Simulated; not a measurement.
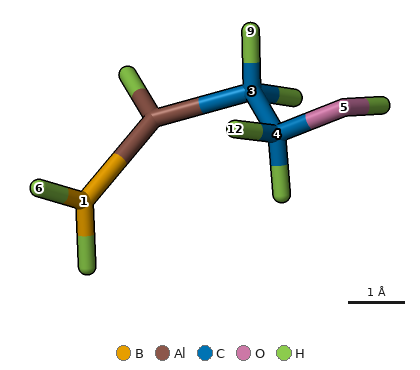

The structure as given in the input (stick view, seen at a tilt; atoms are numbered from 1 in the order of the input). Sticks mark near contacts.

Run report: C2H8AlBO, single-point calculation

The run: single-point calculation of C2H8AlBO, SMILES [BH2][AlH][CH2]CO. Method and program: RKS r2SCAN/def2-TZVPPP.

The geometry comes from this level: PBE0-D4/def2-TZVP.

**Input**
```yaml
crystal:
  periodic: [false, false, false]
  atoms:
    - {symbol: B, position_ang: [-2.500836, 0.851425, 0.255859]}
    - {symbol: Al, position_ang: [-0.728920, 0.444600, 1.344722]}
    - {symbol: C, position_ang: [0.900170, -0.268229, 0.492210]}
    - {symbol: C, position_ang: [0.838401, -0.492151, -1.003796]}
    - {symbol: O, position_ang: [1.987414, -1.122132, -1.540540]}
    - {symbol: H, position_ang: [-3.364175, 0.035882, 0.078707]}
    - {symbol: H, position_ang: [-2.731374, 1.921718, -0.237653]}
    - {symbol: H, position_ang: [-0.668439, 0.707472, 2.918471]}
    - {symbol: H, position_ang: [1.148028, -1.211773, 0.997905]}
    - {symbol: H, position_ang: [1.721766, 0.419854, 0.741942]}
    - {symbol: H, position_ang: [0.652294, 0.461586, -1.520935]}
    - {symbol: H, position_ang: [0.008500, -1.156354, -1.261878]}
    - {symbol: H, position_ang: [2.757670, -0.626499, -1.250213]}
basis:
  gaussian: {orbitals: def2-TZVPPP}
hamiltonian: {xc: {name: r2SCAN}}
output: {forces: true}
```

Machine: 4 threads of Intel Xeon, 15 GiB of memory available, shared host.

Launched with:
```bash
dft run in.yaml --threads 4 --pin off --events-out ev --progress --plain --max-ram 10444MiB
```

**Log**
```
Error: [file] can't be read: No such file or directory (os error 2)
```

**Outcome**

- outcome: refused by the program

**What went wrong**

A setting was made wrong on purpose: basis. The program refused the input: “[file] can't be read: No such file or directory (os error 2)”

Timing: the run behind this (13 atoms in its input) lasted 0.05 s of wall time on 4 threads of Intel Xeon Platinum 8488C. The machine was shared, so the time is rough. The program was a development build.
